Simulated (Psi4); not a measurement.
## Property calculation of ZnH$_{2}$

- system: ZnH$_{2}$, SMILES [H][Zn][H]
- method: HF/cc-pVTZ, RHF, sfX2C (Psi4 1.11)

The geometry comes from this level: GFN2-xTB.

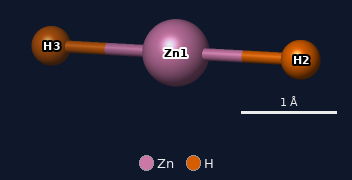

Figure 1. The structure (ball-and-stick view, seen at a tilt; atoms are numbered from 1 in the order of the input). Sticks mark near contacts.

## Key numbers

- outcome: converged
- total energy: −1792.145469 hartree
- basis functions: 96
- HOMO: −11.00 eV
- LUMO: 1.49 eV
- dipole moment: 0.00 D
- hardware: 1 thread of Intel Xeon (Granite Rapids), 192 GiB of memory available, shared host
- wall time: 17 s
- peak memory: 0.73 GiB

Settings noted for this run: orbital_optimizer_package set to ooo; diis_max_vecs set to 5.

## Input (h2zn.inp)
```
memory 1600 MB

molecule m {
  0 1
  Zn     0.000210     0.000120    -0.000080
  H     -0.018120    -0.022340     1.498900
  H      0.017920     0.022220    -1.498820
  symmetry c1
  no_reorient
  no_com
}

set basis cc-pVTZ
set scf_type df
set orbital_optimizer_package ooo
set diis_max_vecs 5
set relativistic x2c

e_tot, wfn = energy('scf', return_wfn=True)
oeprop(wfn, 'MULTIPOLE(3)', 'MAYER_INDICES', 'QUADRUPOLE', 'LOWDIN_CHARGES')
print_variables()
```

Launched with:
```bash
psi4 -i h2zn.inp -o h2zn.out -n 1
```

## The program's output
```
Psi4 1.11 release

Relativistic analytic gradients are not implemented yet, re-routing to finite differences.

   => Loading Basis Set <=

    Name: CC-PVTZ
    Role: ORBITAL
    Keyword: BASIS

         ---------------------------------------------------------
                                   SCF
                              RHF Reference
                        1 Threads,   1525 MiB Core
         ---------------------------------------------------------

  ==> Geometry <==

    Molecular point group: c1
    Full point group: C1

    Geometry (in Angstrom), charge = 0, multiplicity = 1:

       Center              X                  Y                   Z               Mass
    ------------   -----------------  -----------------  -----------------  -----------------
         ZN           0.000210000000     0.000120000000    -0.000080000000    63.929142010000
         H           -0.018120000000    -0.022340000000     1.498900000000     1.007825032230
         H            0.017920000000     0.022220000000    -1.498820000000     1.007825032230

  Running in c1 symmetry.

  Rotational constants: A = 4529390.83507  B =      3.72135  C =      3.72135 [cm^-1]
  Rotational constants: A = 135787721168.69440  B = 111563.25447  C = 111563.16281 [MHz]
  Nuclear repulsion =   21.355811379207452

  Charge       = 0
  Multiplicity = 1
  Electrons    = 32
  Nalpha       = 16
  Nbeta        = 16

  ==> Algorithm <==

  SCF Algorithm Type is DF.
  DIIS enabled.
  MOM disabled.
  Fractional occupation disabled.
  Guess Type is SAD.
  Energy threshold   = 1.00e-06
  Density threshold  = 1.00e-06
  Integral threshold = 1.00e-12

  ==> Primary Basis <==

  Basis Set: CC-PVTZ
    Blend: CC-PVTZ
    Number of shells: 32
    Number of basis functions: 96
    Number of Cartesian functions: 114
    Spherical Harmonics?: true
    Max angular momentum: 4

   => Loading Basis Set <=

    Name: (CC-PVTZ AUX)
    Role: JKFIT
    Keyword: DF_BASIS_SCF

   => Loading Basis Set <=

    Name: (CC-PVTZ AUX)
    Role: DECON
    Keyword: BASIS_RELATIVISTIC

  ==> Integral Setup <==

  DFHelper Memory: AOs need 0.026 GiB; user supplied 1.118 GiB.
  SCF_SUBTYPE=INCORE selected. In-core MEM_DF algorithm will be used.
  Using in-core AOs.

  ==> MemDFJK: Density-Fitted J/K Matrices <==

    J tasked:                   Yes
    K tasked:                   Yes
    wK tasked:                   No
    Memory [MiB]:              1144
    Algorithm:                 Core
    Schwarz Cutoff:           1E-12
    Mask sparsity (%):       0.0000
    Fitting Condition:        1E-10

   => Auxiliary Basis Set <=

  Basis Set: (CC-PVTZ AUX)
    Blend: CC-PVTZ-JKFIT + DEF2-UNIVERSAL-JKFIT
    Number of shells: 78
    Number of basis functions: 324
    Number of Cartesian functions: 447
    Spherical Harmonics?: true
    Max angular momentum: 6

 OEINTS: Using relativistic (X2C) overlap, kinetic, and potential integrals.
         ------------------------------------------------------------
         Spin-Free X2C Integrals at the One-Electron Level (SFX2C-1e)
         ------------------------------------------------------------

  ==> X2C Options <==

    Computational Basis: CC-PVTZ
    X2C Basis: (CC-PVTZ AUX)
    The X2C Hamiltonian will be computed in the X2C Basis

    Comparing only 96 out of 163 elements of H_Dirac

    The 1-norm of |H_X2C - H_Dirac| is: 165.032168647674

    WARNING: The X2C and Dirac Hamiltonians have substatially different eigenvalues!
             This is probably caused by the recontraction of the basis set.

  Minimum eigenvalue in the overlap matrix is 4.1230950890E-04.
  Reciprocal condition number of the overlap matrix is 9.6319963549E-05.
    Using symmetric orthogonalization.

  ==> Pre-Iterations <==

  SCF Guess: Superposition of Atomic Densities via on-the-fly atomic UHF (no occupation information).

   -------------------------
    Irrep   Nso     Nmo
   -------------------------
     A         96      96
   -------------------------
    Total      96      96
   -------------------------

  ==> Iterations <==

                           Total Energy        Delta E     RMS |[F,P]|

   @DF-RHF iter SAD: -1788.16733162735704   -1.78817e+03   0.00000e+00
   @DF-RHF iter   1: -1789.99450249438223   -1.78999e+03   4.09551e-02 ODA
   @DF-RHF iter   2: -1790.22962547286693   -2.35123e-01   3.00100e-02 ODA
   @DF-RHF iter   3: -1790.78170207144876   -5.52077e-01   3.51258e-02 ADIIS+DIIS
   @DF-RHF iter   4: -1792.09211811227124   -1.31042e+00   6.47264e-03 ADIIS+DIIS
   @DF-RHF iter   5: -1792.14403404220639   -5.19159e-02   7.82697e-04 ADIIS+DIIS
   @DF-RHF iter   6: -1792.14538072942514   -1.34669e-03   1.48199e-04 ADIIS+DIIS
   @DF-RHF iter   7: -1792.14546182059371   -8.10912e-05   3.79454e-05 DIIS
   @DF-RHF iter   8: -1792.14546830068639   -6.48009e-06   6.85909e-06 DIIS
   @DF-RHF iter   9: -1792.14546862407769   -3.23391e-07   4.90382e-06 DIIS
   @DF-RHF iter  10: -1792.14546870373033   -7.96526e-08   6.24434e-07 Converged
  Energy and wave function converged.

  ==> Post-Iterations <==

    Orbital Energies [Eh]
    ---------------------

    Doubly Occupied:

       1A   -356.937395     2A    -45.273278     3A    -39.298649
       4A    -39.298649     5A    -39.295388     6A     -5.800994
       7A     -3.913450     8A     -3.913450     9A     -3.912174
      10A     -0.795888    11A     -0.795888    12A     -0.794741
      13A     -0.789037    14A     -0.789037    15A     -0.471729
      16A     -0.404177

    Virtual:

      17A      0.054677    18A      0.054677    19A      0.091210
      20A      0.139310    21A      0.176208    22A      0.269934
      23A      0.269934    24A      0.398159    25A      0.499807
      26A      0.632726    27A      0.632726    28A      0.646134
      29A      0.666132    30A      0.702969    31A      0.702969
      32A      0.918273    33A      0.918273    34A      1.081104
      35A      1.125657    36A      1.125657    37A      1.153468
      38A      1.241169    39A      1.241169    40A      1.650007
      41A      1.710371    42A      2.861586    43A      2.912408
      44A      2.912408    45A      2.976513    46A      2.982841
      47A      2.982841    48A      3.120424    49A      3.340790
      50A      3.340790    51A      3.471248    52A      3.471873
      53A      3.471873    54A      3.539987    55A      3.539987
      56A      3.858902    57A      3.858902    58A      4.038376
      59A      4.038376    60A      4.227359    61A      4.227359
      62A      4.399392    63A      4.399392    64A      4.435776
      65A      4.435776    66A      4.437303    67A      4.447105
      68A      4.723959    69A      4.723959    70A      4.900616
      71A      4.900617    72A      4.911218    73A      5.173830
      74A      5.780915    75A      5.870876    76A     10.811400
      77A     10.811400    78A     10.946502    79A     10.946502
      80A     11.741281    81A     16.229795    82A     16.229795
      83A     16.238663    84A     16.238663    85A     16.330266
      86A     16.330266    87A     16.672555    88A     16.912472
      89A     16.912472    90A     16.917961    91A     16.917961
      92A     16.921477    93A     16.921477    94A     16.933013
      95A     16.933013    96A     16.991861

    Final Occupation by Irrep:
              A
    DOCC [    16 ]
    NA   [    16 ]
    NB   [    16 ]

  @DF-RHF Final Energy: -1792.14546870373351

   => Energetics <=

    Nuclear Repulsion Energy =             21.3558113792074522
    One-Electron Energy =               -2542.0347109287176863
    Two-Electron Energy =                 728.5334308457767065
    Total Energy =                      -1792.1454687037335134

Computation Completed

Properties will be evaluated at   0.000000,   0.000000,   0.000000 [a0]

Properties computed using the SCF density matrix

 Multipole Moments:

 ------------------------------------------------------------------------------------
     Multipole            Electronic (a.u.)      Nuclear  (a.u.)        Total (a.u.)
 ------------------------------------------------------------------------------------

 L = 1.  Multiply by 2.5417464519 to convert [e a0] to [Debye]
 Dipole X            :         -0.0110819            0.0115273            0.0004455
 Dipole Y            :         -0.0063174            0.0065762            0.0002589
 Dipole Z            :          0.0041832           -0.0043842           -0.0002009
 Magnitude           :                                                    0.0005530

 ------------------------------------------------------------------------------------

	total time  =         15 seconds =       0.25 minutes

Properties will be evaluated at   0.000000,   0.000000,   0.000000 [a0]
OEProp: No title given, name of density matrix used for the following properties is 'SCF density'

 Multipole Moments:

 ------------------------------------------------------------------------------------
     Multipole            Electronic (a.u.)      Nuclear  (a.u.)        Total (a.u.)
 ------------------------------------------------------------------------------------

 L = 1.  Multiply by 2.5417464519 to convert [e a0] to [Debye]
 Dipole X            :         -0.0110819            0.0115273            0.0004455
 Dipole Y            :         -0.0063174            0.0065762            0.0002589
 Dipole Z            :          0.0041832           -0.0043842           -0.0002009
 Magnitude           :                                                    0.0005530

 L = 2.  Multiply by 1.3450342976 to convert [e a0^2] to [Debye ang]
 Quadrupole XX       :        -10.8287977            0.0023240          -10.8264737
 Quadrupole XY       :         -0.0039164            0.0028702           -0.0010462
 Quadrupole XZ       :          0.2633009           -0.1929069            0.0703940
 Quadrupole YY       :        -10.8304682            0.0035469          -10.8269213
 Quadrupole YZ       :          0.3255451           -0.2385096            0.0870355
 Quadrupole ZZ       :        -32.7262166           16.0453756          -16.6808409
 Traceless XX        :          7.2996965           -5.3480915            1.9516049
 Traceless YY        :          7.2980259           -5.3468686            1.9511573
 Traceless ZZ        :        -14.5977224           10.6949601           -3.9027623

 L = 3.  Multiply by 0.7117614979 to convert [e a0^3] to [Debye ang^2]
 Octupole XXX        :         -0.0072623           -0.0000013           -0.0072636
 Octupole XXY        :         -0.0013608           -0.0000013           -0.0013622
 Octupole XXZ        :          0.0003009            0.0000731            0.0003740
 Octupole XYY        :         -0.0024202           -0.0000013           -0.0024215
 Octupole XYZ        :         -0.0000450            0.0000672            0.0000222
 Octupole XZZ        :         -0.0003914           -0.0030613           -0.0034527
 Octupole YYY        :         -0.0040843           -0.0000012           -0.0040856
 Octupole YYZ        :          0.0003120            0.0000544            0.0003663
 Octupole YZZ        :         -0.0000848           -0.0018553           -0.0019402
 Octupole ZZZ        :         -0.0021017            0.0036386            0.0015369

 ------------------------------------------------------------------------------------

 Multipole Moments:

 ------------------------------------------------------------------------------------
     Multipole            Electronic (a.u.)      Nuclear  (a.u.)        Total (a.u.)
 ------------------------------------------------------------------------------------

 L = 1.  Multiply by 2.5417464519 to convert [e a0] to [Debye]
 Dipole X            :         -0.0110819            0.0115273            0.0004455
 Dipole Y            :         -0.0063174            0.0065762            0.0002589
 Dipole Z            :          0.0041832           -0.0043842           -0.0002009
 Magnitude           :                                                    0.0005530

 L = 2.  Multiply by 1.3450342976 to convert [e a0^2] to [Debye ang]
 Quadrupole XX       :        -10.8287977            0.0023240          -10.8264737
 Quadrupole XY       :         -0.0039164            0.0028702           -0.0010462
 Quadrupole XZ       :          0.2633009           -0.1929069            0.0703940
 Quadrupole YY       :        -10.8304682            0.0035469          -10.8269213
 Quadrupole YZ       :          0.3255451           -0.2385096            0.0870355
 Quadrupole ZZ       :        -32.7262166           16.0453756          -16.6808409
 Traceless XX        :          7.2996965           -5.3480915            1.9516049
 Traceless YY        :          7.2980259           -5.3468686            1.9511573
 Traceless ZZ        :        -14.5977224           10.6949601           -3.9027623

 ------------------------------------------------------------------------------------
  Lowdin Charges: (a.u.)
   Center  Symbol    Alpha    Beta     Spin     Total
       1    ZN    14.77507 14.77507  0.00000  0.44985
       2     H     0.61243  0.61243  0.00000 -0.22487
       3     H     0.61249  0.61249  0.00000 -0.22498

  Total alpha = 16.00000, Total beta = 16.00000, Total charge = -0.00000

  Mayer Bond Indices:

  Irrep: 1 Size: 3 x 3

                 1                   2                   3

    1     0.00000000000000     0.90391803470016     0.90392109231679
    2     0.90391803470016     0.00000000000000     0.01807081524295
    3     0.90392109231679     0.01807081524295     0.00000000000000

  Atomic Valences:

 #  #
 Irrep: 1
      1:    1.807839127016950
      2:    0.921988849943109
      3:    0.921991907559735

  Variable Map:
  ----------------------------------------------------------------------------
  "CURRENT ENERGY"           =>   -1792.145468703734
  "CURRENT REFERENCE ENERGY" =>   -1792.145468703734
  "HF KINETIC ENERGY"        =>    1741.674181489926
  "HF POTENTIAL ENERGY"      =>   -3533.819650193659
  "HF TOTAL ENERGY"          =>   -1792.145468703734
  "HF VIRIAL RATIO"          =>       2.028978604466
  "NUCLEAR REPULSION ENERGY" =>      21.355811379207
  "ONE-ELECTRON ENERGY"      =>   -2542.034710928718
  "SCF ITERATION ENERGY"     =>   -1792.145468703734
  "SCF ITERATIONS"           =>      10.000000000000
  "SCF TOTAL ENERGY"         =>   -1792.145468703734
  "TWO-ELECTRON ENERGY"      =>     728.533430845777

  Array Variable Map:
  ----------------------------------------------------------------------------
  "CURRENT DIPOLE"           =>       0.000445473815 ... -0.000200932899 1 by 3
  "DIPOLE"                   =>       0.000445473815 ... -0.000200932899 1 by 3
  "OCTUPOLE"                 =>      -0.007263579027 ... 0.001536904096 1 by 10
  "QUADRUPOLE"               =>     -10.826473719255 ... -16.680840924659 1 by 6
  "SCF DIPOLE"               =>       0.000445473815 ... -0.000200932899 1 by 3
  "SCF TOTAL ENERGIES"       =>   -1792.145468703734 ... -1792.145468703734 1 by 1

    Psi4 run time: 0:00:16.11
```

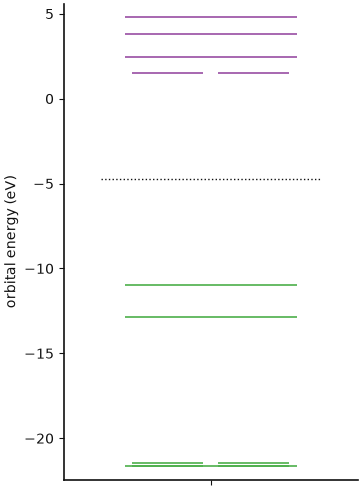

Figure 2. Orbital energies near the frontier; the dotted line parts filled from empty levels, and levels within 0.02 eV of each other stand side by side. Highest filled −11.00 eV, lowest empty 1.49 eV, 12.49 eV apart.
